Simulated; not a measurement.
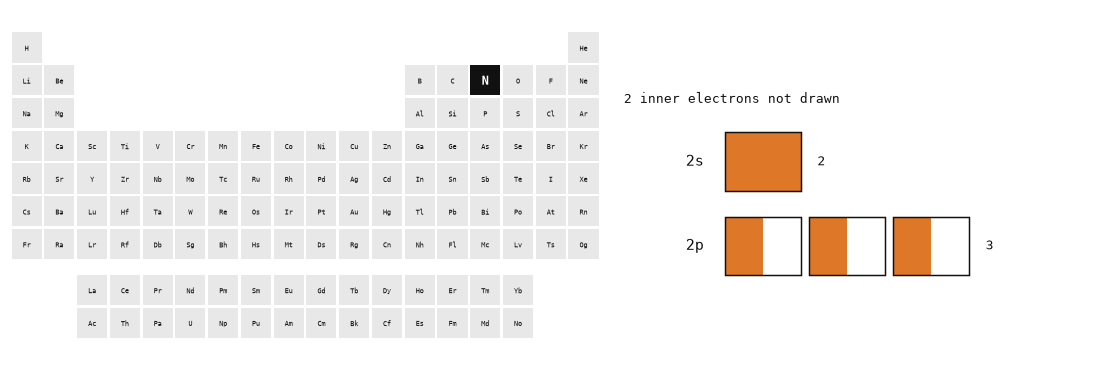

**Figure 1.** Left, the place of nitrogen in the periodic table; right, the outer shells as the input fills them: a box for each of the 2l + 1 orbitals, shaded by the share of the shell that is filled, with the electron count at the right.

# Run report: N, atomic calculation

Atomic nitrogen (N) in the configuration [He] 2s2 2p3 (high spin). Computed at this level: non-relativistic Kohn-Sham, PBE, spin-polarised, spherical densities, point nucleus (the in-house radial solver).

### Log
```
1s      1   1.0000         -14.10925203
2s      1   1.0000          -0.72953070
2p      1   3.0000          -0.30517827
1s      2   1.0000         -14.05333963
2s      2   1.0000          -0.56155351
2p      2   0.0000          -0.15194901
Etot -54.53575553838368
Ekin 54.38229238785996
Encl -128.2838841146765
Eh 26.074596334387785
Exc -6.708760145954919
err 1.2811114585746225e-09
it 13
```

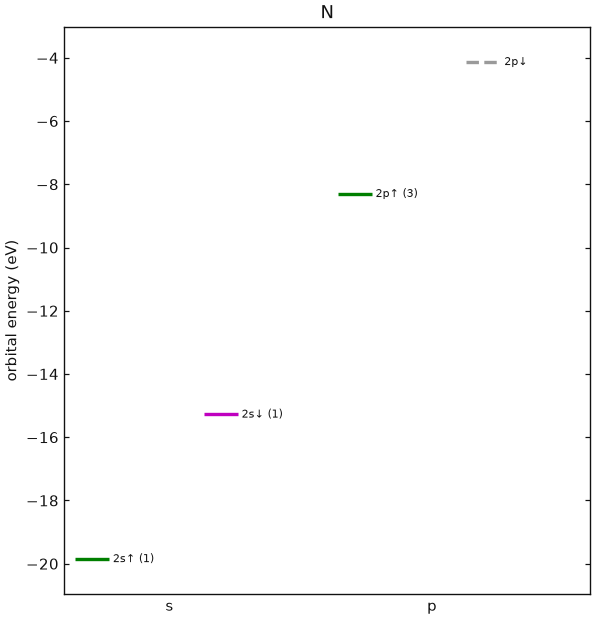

**Figure 2.** The outer levels are drawn (occupations in brackets, up spins at the left of each column and down spins at the right, empty levels dashed). The highest occupied level is 2p up at −8.30 eV. From the top down the occupied levels run 2p up (−8.30 eV), 2s down (−15.3 eV), 2s up (−19.9 eV). The lowest empty level drawn is 2p down at −4.13 eV. The largest exchange splitting (down less up) among the shells drawn in both spins is that of 2s, 4.57 eV.

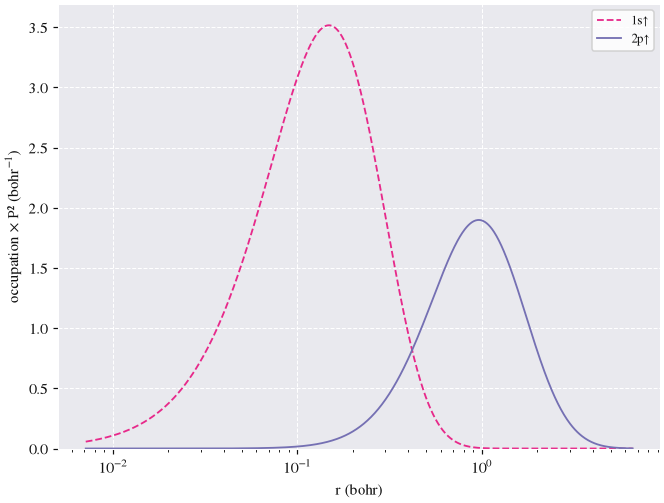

**Figure 3.** The radial probability densities P² of 2p up and 1s up, each times its occupation. 1s up: outer maximum at 0.149 bohr, ⟨r⟩ = 0.230 bohr, 0 nodes, eigenvalue −383.9 eV; 2p up: outer maximum at 0.962 bohr, ⟨r⟩ = 1.43 bohr, 0 nodes, eigenvalue −8.30 eV.

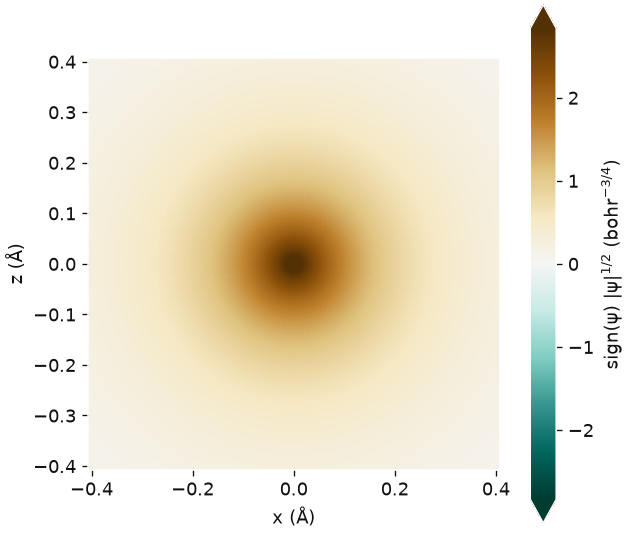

**Figure 4.** One occupied orbital of down spin is shown. In the xz plane through the nucleus, the colour gives the signed square root of ψ. (1 bohr = 0.529 Å.) The radial function comes from the spherical calculation and is multiplied by a real spherical harmonic; the overall sign is chosen so that the largest lobe of P(r) is positive. It is 1s of down spin. It has no angular node and no radial node. The maximum of P² lies at 0.148 bohr, ⟨r⟩ = 0.230 bohr, 90 % of the charge lies within 0.412 bohr, and the eigenvalue is −382.4 eV, with 1 electron in the shell for this spin.

### The input
```
Z 7
configuration [He] 2s2 2p3
relativity non-relativistic
functional pbe,pbe
spin polarised
nucleus point
```

Energies in input and log are in hartree, lengths in bohr.

### Results in brief

- outcome: converged
- total energy: −54.535756 hartree
- kinetic energy: 54.382292 hartree
- electron–nucleus energy: −128.283884 hartree
- Hartree energy: 26.074596 hartree
- exchange–correlation energy: −6.708760 hartree
- radius at density 0.001 e/bohr³: 3.42 bohr
- SCF iterations: 13
- hardware: 1 CPU thread, shared host

Cost: the run behind this took 0.15 s of wall time on one thread (processor not recorded).
